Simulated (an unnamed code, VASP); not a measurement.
**Cross-check of TiC between VASP and the unnamed code**

Wanted: the spread between two codes on one cell, functional and k mesh. The cell is generated by rule, not measured, and may not be a known phase. The cell is taken from a series of runs on this material, whose earlier steps may have relaxed or scaled it; both programs get it as it stands.

Program: the unnamed code. Level of theory: plane waves, with VASP 6.6.1 beside it; zone-centre phonons at PBEsol. Results are calculated unless marked as measured.

The structure was built from a prototype and need not be the compound's stable phase.

**1. The structure**

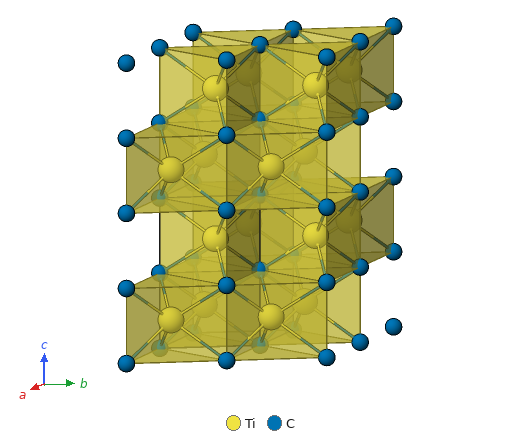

Start, viewed slightly off an axis; titanium yellow, carbon blue. 2×2×2 cells are drawn. Bonds to atoms that aren't drawn are left out. Some periodic images of atoms are drawn too.

**2. VASP: zone-centre phonons, PBEsol**

Second derivatives magnify differences that forces hide, and they need a tight electronic threshold.

Lines of VASP's logs that name or quote its potential files are left out.

INCAR

```
SYSTEM = TiC
PREC = Accurate
ENCUT = 600
EDIFF = 1E-08
NELM = 120
ISMEAR = 1
SIGMA = 0.15
LREAL = .FALSE.
ALGO = Normal
GGA = PS
NBANDS = 22
LASPH = .TRUE.
LORBIT = 11
LWAVE = .FALSE.
LCHARG = .FALSE.
ISIF = 2
IBRION = 8
GGA_COMPAT = .FALSE.
KPAR = 2
```

POSCAR

```
TiC
1.0
    3.1280499650      0.0000000000      0.0000000000
   -1.5640249825      2.7089707340      0.0000000000
    0.0000000000      0.0000000000      4.6652746930
Ti C
2 2
Direct
    0.3333333333      0.6666666667      0.7500000000
    0.6666666667      0.3333333333      0.2500000000
    0.0000000000      0.0000000000      0.0000000000
    0.0000000000      0.0000000000      0.5000000000
```

KPOINTS

```
Automatic mesh
0
Gamma
15 15 8
0 0 0
```

PAW data sets: Ti_sv and C (PBE family, release 64).

The run is started by

```
$ mpirun -np 2 vasp_std
```

Numbers of over 12 decimals in the logs are rounded to 6 here.

The log of the run:

```text
[banner, memory and clock lines left out]
running    2 mpi-ranks, on    1 nodes
 distrk:  each k-point on    1 cores,    2 groups
 distr:  one band on    1 cores,    1 groups

 POSCAR found type information on POSCAR TiC
 POSCAR found :  2 types and       4 ions
|                                                                             |
|               ----> ADVICE to this user running VASP <----                  |
|                                                                             |
|     You enforced a specific xc type in the INCAR file but a different       |
|     [... a line on the potential file left out ...]
|     I HOPE YOU KNOW WHAT YOU ARE DOING!                                     |
|                                                                             |

 LDA part: xc-table for (Slater+PW92), standard interpolation
 POSCAR, INCAR and KPOINTS ok, starting setup
 FFT: planning ... GRIDC
 FFT: planning ... GRID_SOFT
 FFT: planning ... GRID
 WAVECAR not read
 entering main loop
       N       E                     dE             d eps       ncg     rms          rms(c)
DAV:   1     0.370003256169E+03    0.37000E+03   -0.18012E+04  5940   0.200E+03
DAV:   2     0.228336036742E+01   -0.36772E+03   -0.35312E+03  6036   0.530E+02
DAV:   3    -0.456743837964E+02   -0.47958E+02   -0.46562E+02 10564   0.158E+02
DAV:   4    -0.483003743740E+02   -0.26260E+01   -0.26147E+01  7706   0.375E+01
DAV:   5    -0.484544102736E+02   -0.15404E+00   -0.15401E+00  8738   0.746E+00    0.266E+01
DAV:   6    -0.398406167441E+02    0.86138E+01   -0.73286E+01  7950   0.739E+01    0.841E+00
DAV:   7    -0.391081387548E+02    0.73248E+00   -0.90845E+00  7882   0.252E+01    0.636E+00
DAV:   8    -0.391100038685E+02   -0.18651E-02   -0.10471E+00  6978   0.817E+00    0.201E+00
DAV:   9    -0.390834281709E+02    0.26576E-01   -0.11963E-01  7916   0.274E+00    0.604E-01
DAV:  10    -0.390897871369E+02   -0.63590E-02   -0.58249E-02  7078   0.184E+00    0.544E-01
DAV:  11    -0.390848829374E+02    0.49042E-02   -0.22494E-02  7262   0.950E-01    0.679E-02
DAV:  12    -0.390850289689E+02   -0.14603E-03   -0.10865E-03  8596   0.226E-01    0.829E-02
DAV:  13    -0.390849546849E+02    0.74284E-04   -0.23463E-04  8182   0.760E-02    0.111E-02
DAV:  14    -0.390849549504E+02   -0.26555E-06   -0.65311E-06  7228   0.206E-02    0.525E-03
DAV:  15    -0.390849546583E+02    0.29213E-06   -0.12386E-06  8488   0.634E-03    0.145E-03
DAV:  16    -0.390849546388E+02    0.19540E-07   -0.55195E-08  6488   0.202E-03    0.281E-04
DAV:  17    -0.390849546447E+02   -0.59235E-08   -0.64201E-09  4590   0.871E-04
   1 F= -.39084955E+02 E0= -.39084813E+02  d E =-.424805E-03
 Linear response reoptimize wavefunctions to high precision
DAV:   1    -0.390849546478E+02   -0.31228E-08   -0.35313E-09  5226   0.449E-04
DAV:   2    -0.390849546479E+02   -0.10459E-09   -0.69488E-10  4116   0.254E-04
DAV:   3    -0.390849546479E+02    0.13642E-11   -0.25178E-10  4104   0.129E-04
 Linear response DOF=           4
 Linear response progress:
  Degree of freedom:   1/  4
       N       E                     dE             d eps       ncg     rms          rms(c)
RMM:   1    -0.705298486117E+00   -0.70530E+00    0.55074E+00 25064   0.123E+02
RMM:   2    -0.675574859441E+00    0.29724E-01   -0.31436E-01 45033   0.449E+00    0.236E-01
RMM:   3    -0.671543979547E+00    0.40309E-02   -0.25218E-02 55010   0.117E+00    0.121E-01
RMM:   4    -0.671647513097E+00   -0.10353E-03   -0.14747E-02 60205   0.560E-01    0.270E-02
RMM:   5    -0.672468034034E+00   -0.82052E-03   -0.22214E-03 61951   0.224E-01    0.131E-02
RMM:   6    -0.672854726685E+00   -0.38669E-03   -0.82641E-04 64149   0.110E-01    0.870E-03
RMM:   7    -0.673205101486E+00   -0.35037E-03   -0.26021E-04 58137   0.624E-02    0.344E-03
RMM:   8    -0.673355970740E+00   -0.15087E-03   -0.97690E-05 61091   0.360E-02    0.193E-03
RMM:   9    -0.673285711758E+00    0.70259E-04   -0.45683E-05 63390   0.208E-02    0.837E-04
RMM:  10    -0.673303808621E+00   -0.18097E-04   -0.29686E-05 64171   0.125E-02    0.546E-04
RMM:  11    -0.673324062563E+00   -0.20254E-04   -0.19495E-05 62464   0.779E-03    0.276E-04
RMM:  12    -0.673310892639E+00    0.13170E-04   -0.12945E-05 62579   0.514E-03    0.315E-04
RMM:  13    -0.673310858004E+00    0.34635E-07   -0.90976E-06 63630   0.345E-03    0.347E-04
RMM:  14    -0.673313341259E+00   -0.24833E-05   -0.83267E-06 63217   0.244E-03    0.297E-04
 first order change of Fermi-energy  -0.36226E-04
 force on displaced ion       1 direction 1 : -18.356   0.003   0.000
 Linear response progress:
  Degree of freedom:   2/  4
       N       E                     dE             d eps       ncg     rms          rms(c)
RMM:   1    -0.793640536442E+00   -0.79364E+00    0.51918E+00  8574   0.122E+02
RMM:   2    -0.759923202936E+00    0.33717E-01   -0.31714E-01 15230   0.442E+00    0.248E-01
RMM:   3    -0.756284353928E+00    0.36388E-02   -0.30619E-02 18334   0.125E+00    0.107E-01
RMM:   4    -0.756919530222E+00   -0.63518E-03   -0.17739E-02 20319   0.578E-01    0.360E-02
RMM:   5    -0.757586847624E+00   -0.66732E-03   -0.46044E-03 20425   0.237E-01    0.154E-02
RMM:   6    -0.757670201515E+00   -0.83354E-04   -0.18736E-03 20554   0.130E-01    0.190E-02
RMM:   7    -0.758013322100E+00   -0.34312E-03   -0.10998E-03 19289   0.744E-02    0.467E-03
RMM:   8    -0.758176896482E+00   -0.16357E-03   -0.64840E-04 20013   0.394E-02    0.212E-03
RMM:   9    -0.758160576798E+00    0.16320E-04   -0.55710E-05 21133   0.215E-02    0.977E-04
RMM:  10    -0.758147317921E+00    0.13259E-04   -0.21004E-05 21621   0.119E-02    0.451E-04
RMM:  11    -0.758157441156E+00   -0.10123E-04   -0.32417E-05 21582   0.690E-03    0.296E-04
RMM:  12    -0.758163422261E+00   -0.59811E-05    0.10693E-05 21044   0.446E-03    0.213E-04
RMM:  13    -0.758155689479E+00    0.77328E-05    0.22653E-05 21114   0.293E-03    0.103E-04
RMM:  14    -0.758156504231E+00   -0.81475E-06    0.16076E-05 21691   0.202E-03    0.118E-04
[...]
RMM:  24    -0.758161864062E+00   -0.11395E-06    0.17654E-06 21274   0.391E-04    0.463E-06
RMM:  25    -0.758161931699E+00   -0.67637E-07    0.13492E-06 21795   0.359E-04    0.627E-06
RMM:  26    -0.758162028045E+00   -0.96346E-07    0.61618E-07 20222   0.334E-04    0.927E-06
RMM:  27    -0.758162111898E+00   -0.83852E-07    0.11928E-07 20221   0.313E-04    0.111E-05
RMM:  28    -0.758162163290E+00   -0.51392E-07    0.37565E-08 19609   0.295E-04    0.151E-05
RMM:  29    -0.758162165932E+00   -0.26427E-08   -0.20987E-07 20109   0.279E-04    0.169E-05
RMM:  30    -0.758162187296E+00   -0.21364E-07   -0.31187E-07 22133   0.268E-04    0.153E-05
RMM:  31    -0.758162228448E+00   -0.41152E-07   -0.42369E-07 20991   0.250E-04    0.170E-05
 first order change of Fermi-energy   0.27865E-04
 force on displaced ion       1 direction 3 :   0.000  -0.000 -21.259
 Linear response progress:
  Degree of freedom:   3/  4
       N       E                     dE             d eps       ncg     rms          rms(c)
RMM:   1    -0.126728377846E+00   -0.12673E+00   -0.21757E-02 46169   0.212E+00
RMM:   2    -0.117660049782E+00    0.90683E-02   -0.89141E-03 41826   0.593E-01    0.151E-01
RMM:   3    -0.118502983503E+00   -0.84293E-03   -0.34970E-03 49835   0.253E-01    0.813E-02
RMM:   4    -0.119453144670E+00   -0.95016E-03   -0.87535E-04 46995   0.147E-01    0.168E-02
RMM:   5    -0.119462461657E+00   -0.93170E-05   -0.33710E-04 54654   0.645E-02    0.857E-03
RMM:   6    -0.119521159573E+00   -0.58698E-04   -0.54376E-05 54692   0.280E-02    0.295E-03
RMM:   7    -0.119509374700E+00    0.11785E-04   -0.12384E-05 54200   0.132E-02    0.191E-03
RMM:   8    -0.119524303576E+00   -0.14929E-04   -0.42226E-06 52906   0.740E-03    0.671E-04
RMM:   9    -0.119528881727E+00   -0.45782E-05   -0.99119E-07 55061   0.409E-03    0.252E-04
RMM:  10    -0.119528581856E+00    0.29987E-06   -0.20885E-06 55005   0.221E-03    0.578E-05
RMM:  11    -0.119528776199E+00   -0.19434E-06    0.18793E-07 55767   0.122E-03    0.864E-05
RMM:  12    -0.119528785844E+00   -0.96450E-08   -0.69108E-07 56795   0.710E-04    0.933E-05
RMM:  13    -0.119528513243E+00    0.27260E-06    0.61410E-08 54836   0.431E-04    0.172E-04
RMM:  14    -0.119529223035E+00   -0.70979E-06   -0.20450E-07 48503   0.347E-04    0.434E-05
RMM:  15    -0.119529309532E+00   -0.86497E-07   -0.21881E-08 54578   0.213E-04    0.515E-05
RMM:  16    -0.119529371719E+00   -0.62187E-07   -0.92964E-08 55343   0.141E-04    0.609E-05
RMM:  17    -0.119529349024E+00    0.22695E-07   -0.16775E-08 54875   0.951E-05    0.692E-05
RMM:  18    -0.119529369376E+00   -0.20352E-07   -0.52274E-08 53256   0.760E-05    0.752E-05
RMM:  19    -0.119529355499E+00    0.13877E-07   -0.46154E-09 54253   0.630E-05    0.724E-05
 first order change of Fermi-energy   0.23265E-04
 force on displaced ion       3 direction 1 : -16.804   0.000   0.000
 Linear response progress:
  Degree of freedom:   4/  4
       N       E                     dE             d eps       ncg     rms          rms(c)
RMM:   1    -0.128383551229E+00   -0.12838E+00   -0.11073E-02 19518   0.198E+00
RMM:   2    -0.120345734693E+00    0.80378E-02   -0.78361E-03 15632   0.678E-01    0.298E-01
RMM:   3    -0.121323810748E+00   -0.97808E-03   -0.81230E-03 16717   0.615E-01    0.307E-01
RMM:   4    -0.120360986996E+00    0.96282E-03   -0.25394E-03 14972   0.370E-01    0.118E-01
RMM:   5    -0.121062165681E+00   -0.70118E-03   -0.14759E-03 17931   0.185E-01    0.425E-02
RMM:   6    -0.121064807399E+00   -0.26417E-05   -0.29028E-04 18525   0.759E-02    0.343E-02
RMM:   7    -0.121068663520E+00   -0.38561E-05   -0.48270E-05 19124   0.361E-02    0.234E-02
RMM:   8    -0.121035164018E+00    0.33500E-04    0.40121E-06 16513   0.387E-02    0.384E-03
RMM:   9    -0.121039398173E+00   -0.42342E-05   -0.18709E-06 20574   0.146E-02    0.185E-03
RMM:  10    -0.121034877531E+00    0.45206E-05    0.24664E-06 19772   0.645E-03    0.786E-04
RMM:  11    -0.121034073519E+00    0.80401E-06    0.29683E-06 19972   0.348E-03    0.515E-04
RMM:  12    -0.121033904791E+00    0.16873E-06    0.20776E-06 20313   0.229E-03    0.305E-04
RMM:  13    -0.121034373265E+00   -0.46847E-06    0.15267E-06 20229   0.142E-03    0.540E-05
RMM:  14    -0.121034728529E+00   -0.35526E-06    0.98725E-07 20997   0.745E-04    0.104E-04
RMM:  15    -0.121034723828E+00    0.47011E-08    0.31057E-07 20684   0.460E-04    0.683E-05
RMM:  16    -0.121034824678E+00   -0.10085E-06    0.21383E-07 18796   0.309E-04    0.212E-05
RMM:  17    -0.121034821235E+00    0.34427E-08    0.16033E-07 20335   0.193E-04    0.132E-05
RMM:  18    -0.121034828179E+00   -0.69440E-08    0.80088E-08 20910   0.132E-04    0.679E-06
 first order change of Fermi-energy  -0.77104E-05
 force on displaced ion       3 direction 3 :   0.000   0.000  -9.755
 Linear response finished
```

OUTCAR, selected parts (step 2):

```text
ion  position               nearest neighbor table
   1  0.333  0.667  0.750-   3 2.15   4 2.15   3 2.15   4 2.15   3 2.15   4 2.15
   2  0.667  0.333  0.250-   3 2.15   4 2.15   3 2.15   4 2.15   3 2.15   4 2.15
   3  0.000  0.000  0.000-   1 2.15   2 2.15   2 2.15   1 2.15   2 2.15   1 2.15
   4  0.000  0.000  0.500-   1 2.15   2 2.15   2 2.15   1 2.15   2 2.15   1 2.15

  LATTYP: Found a hexagonal cell.
 ALAT       =     3.1280499650
 C/A-ratio  =     1.4914322806

 Subroutine GETGRP returns: Found 24 space group operations
 (whereof 12 operations were pure point group operations)

The static configuration has the point symmetry D_3d.
 The point group associated with its full space group is D_6h.

 Found    135 irreducible k-points:

   k-points           NKPTS =    135   k-points in BZ     NKDIM =    135   number of bands    NBANDS=     22

   dimension x,y,z NGX =    28 NGY =   28 NGZ =   40
   dimension x,y,z NGXF=    56 NGYF=   56 NGZF=   80

   ENCUT  =  600.0 eV  44.10 Ry    6.64 a.u.   6.25  6.25  9.32*2*pi/ulx,y,z

   NELECT =      32.0000    total number of electrons

 k-points in reciprocal lattice and weights: Automatic mesh
   0.00000000  0.00000000  0.00000000       0.001
   0.06666667 -0.00000000  0.00000000       0.003
   0.13333333  0.00000000  0.00000000       0.003
   0.20000000 -0.00000000  0.00000000       0.003
   0.26666667  0.00000000  0.00000000       0.003
   0.33333333 -0.00000000  0.00000000       0.003
   0.40000000  0.00000000  0.00000000       0.003
   0.46666667 -0.00000000  0.00000000       0.003
   0.06666667  0.06666667  0.00000000       0.003
[...]
0.33333333  0.26666667  0.50000000       0.007
   0.33333333  0.33333333  0.50000000       0.001

 average (electrostatic) potential at core
       1 -70.3360       2 -70.3360       3 -44.5602       4 -44.5602

  Total        0.0590888      0.0590888      0.0344620      0.0000000      0.0000000      0.0000000
  in kB        2.3947520      2.3947520      1.3966765      0.0000000      0.0000000      0.0000000
  external PRESSURE =       2.0620602 kB  Pullay stress =       0.0000000 kB

  energy-cutoff  :      600.00
  volume of cell :       39.53
      direct lattice vectors                 reciprocal lattice vectors
     3.128049965  0.000000000  0.000000000     0.319687988  0.184571946  0.000000000
    -1.564024983  2.708970734  0.000000000     0.000000000  0.369143892  0.000000000
     0.000000000  0.000000000  4.665274693     0.000000000  0.000000000  0.214349651

 POSITION                                       TOTAL-FORCE (eV/Angst)
 -----------------------------------------------------------------------------------
     -0.00000      1.80598      3.49896         0.000000      0.000000      0.000000
      1.56402      0.90299      1.16632        -0.000000     -0.000000      0.000000
      0.00000      0.00000      0.00000        -0.000000      0.000000      0.000000
      0.00000      0.00000      2.33264        -0.000000      0.000000      0.000000
 -----------------------------------------------------------------------------------
    total drift:                               -0.000000      0.000000     -0.000000

 Eigenvectors and eigenvalues of the dynamical matrix
 ----------------------------------------------------

   1 f  =   22.085606 THz   138.767958 2PiTHz  736.696532 cm-1    91.338688 meV
             X         Y         Z           dx          dy          dz
     -0.000000  1.805980  3.498956     0.000039    0.317019    0.000000
      1.564025  0.902990  1.166319     0.000039    0.317019   -0.000000
      0.000000  0.000000  0.000000    -0.000078   -0.632059    0.000000
      0.000000  0.000000  2.332637    -0.000078   -0.632059   -0.000000

   2 f  =   22.085606 THz   138.767958 2PiTHz  736.696532 cm-1    91.338688 meV
             X         Y         Z           dx          dy          dz
     -0.000000  1.805980  3.498956     0.317019   -0.000039    0.000000
      1.564025  0.902990  1.166319     0.317019   -0.000039   -0.000000
      0.000000  0.000000  0.000000    -0.632059    0.000078   -0.000000
      0.000000  0.000000  2.332637    -0.632059    0.000078    0.000000

   3 f  =   17.150331 THz   107.758708 2PiTHz  572.073466 cm-1    70.928038 meV
             X         Y         Z           dx          dy          dz
     -0.000000  1.805980  3.498956    -0.000000    0.000000   -0.000000
      1.564025  0.902990  1.166319    -0.000000   -0.000000    0.000000
      0.000000  0.000000  0.000000    -0.000156   -0.707107   -0.000000
      0.000000  0.000000  2.332637     0.000156    0.707107    0.000000

   4 f  =   17.150331 THz   107.758708 2PiTHz  572.073466 cm-1    70.928038 meV
             X         Y         Z           dx          dy          dz
     -0.000000  1.805980  3.498956    -0.000000    0.000000    0.000000
      1.564025  0.902990  1.166319    -0.000000    0.000000    0.000000
      0.000000  0.000000  0.000000     0.707107   -0.000156   -0.000000
      0.000000  0.000000  2.332637    -0.707107    0.000156    0.000000

   5 f  =   15.373945 THz    96.597347 2PiTHz  512.819617 cm-1    63.581500 meV
             X         Y         Z           dx          dy          dz
     -0.000000  1.805980  3.498956    -0.000000    0.000000    0.000000
      1.564025  0.902990  1.166319    -0.000000    0.000000    0.000000
      0.000000  0.000000  0.000000    -0.000000    0.000000   -0.707107
      0.000000  0.000000  2.332637     0.000000   -0.000000    0.707107

   6 f  =   14.175622 THz    89.068062 2PiTHz  472.847862 cm-1    58.625637 meV
             X         Y         Z           dx          dy          dz
     -0.000000  1.805980  3.498956    -0.000000    0.000000    0.316651
      1.564025  0.902990  1.166319    -0.000000    0.000000    0.316651
      0.000000  0.000000  0.000000    -0.000000    0.000000   -0.632244
      0.000000  0.000000  2.332637     0.000000   -0.000000   -0.632244

   7 f  =   13.294101 THz    83.529301 2PiTHz  443.443481 cm-1    54.979960 meV
             X         Y         Z           dx          dy          dz
     -0.000000  1.805980  3.498956    -0.000000   -0.000000   -0.707107
      1.564025  0.902990  1.166319     0.000000    0.000000    0.707107
      0.000000  0.000000  0.000000    -0.000000   -0.000000   -0.000000
      0.000000  0.000000  2.332637    -0.000000   -0.000000   -0.000000

   8 f  =    9.452668 THz    59.392866 2PiTHz  315.307074 cm-1    39.093077 meV
             X         Y         Z           dx          dy          dz
     -0.000000  1.805980  3.498956    -0.000104    0.707107   -0.000000
      1.564025  0.902990  1.166319     0.000104   -0.707107    0.000000
      0.000000  0.000000  0.000000     0.000000   -0.000000    0.000000
      0.000000  0.000000  2.332637    -0.000000   -0.000000   -0.000000

   9 f  =    9.452668 THz    59.392866 2PiTHz  315.307074 cm-1    39.093077 meV
             X         Y         Z           dx          dy          dz
     -0.000000  1.805980  3.498956     0.707107    0.000104   -0.000000
      1.564025  0.902990  1.166319    -0.707107   -0.000104    0.000000
      0.000000  0.000000  0.000000     0.000000   -0.000000    0.000000
      0.000000  0.000000  2.332637     0.000000    0.000000   -0.000000

  10 f/i=    0.000211 THz     0.001324 2PiTHz    0.007029 cm-1     0.000871 meV
             X         Y         Z           dx          dy          dz
     -0.000000  1.805980  3.498956    -0.000000    0.000000    0.632244
      1.564025  0.902990  1.166319    -0.000000    0.000000    0.632244
      0.000000  0.000000  0.000000    -0.000000    0.000000    0.316651
      0.000000  0.000000  2.332637    -0.000000    0.000000    0.316651

  11 f/i=    0.012544 THz     0.078818 2PiTHz    0.418429 cm-1     0.051879 meV
             X         Y         Z           dx          dy          dz
     -0.000000  1.805980  3.498956    -0.006510    0.632026   -0.000000
      1.564025  0.902990  1.166319    -0.006510    0.632026   -0.000000
      0.000000  0.000000  0.000000    -0.003265    0.317003   -0.000000
      0.000000  0.000000  2.332637    -0.003265    0.317003   -0.000000

  12 f/i=    0.012544 THz     0.078818 2PiTHz    0.418429 cm-1     0.051879 meV
             X         Y         Z           dx          dy          dz
     -0.000000  1.805980  3.498956     0.632026    0.006510    0.000000
      1.564025  0.902990  1.166319     0.632026    0.006510    0.000000
      0.000000  0.000000  0.000000     0.317003    0.003265    0.000000
      0.000000  0.000000  2.332637     0.317003    0.003265    0.000000

 ELASTIC MODULI CONTR FROM IONIC RELAXATION (kBar)
 Direction    XX          YY          ZZ          XY          YZ          ZX
 --------------------------------------------------------------------------------
 XX         -17.9492     17.9492     -0.0000     -0.0000      0.0000      0.0000
 YY          17.9492    -17.9492      0.0000      0.0000     -0.0000      0.0000
 ZZ          -0.0000      0.0000     -0.0000     -0.0000      0.0000      0.0000
 XY          -0.0000      0.0000     -0.0000    -17.9492     -0.0000      0.0000
 YZ           0.0000     -0.0000      0.0000     -0.0000     -0.0000      0.0000
 ZX           0.0000      0.0000      0.0000      0.0000      0.0000      0.0000
 --------------------------------------------------------------------------------
```

(Continued in part 2 of 2.)

[Lines on the potential files, build, host, timing and source positions are cut from VASP's logs without a mark.]

[Logs are printed without paths, hosts, clocks, repeated set-up lines and the standing remarks that a program may print on its own settings, such as how far it seeks lower states.]

[Hosts, paths, dates, database ids (printed as entryN), source tags and the programs' standing remarks are cut or masked in the printed files.]
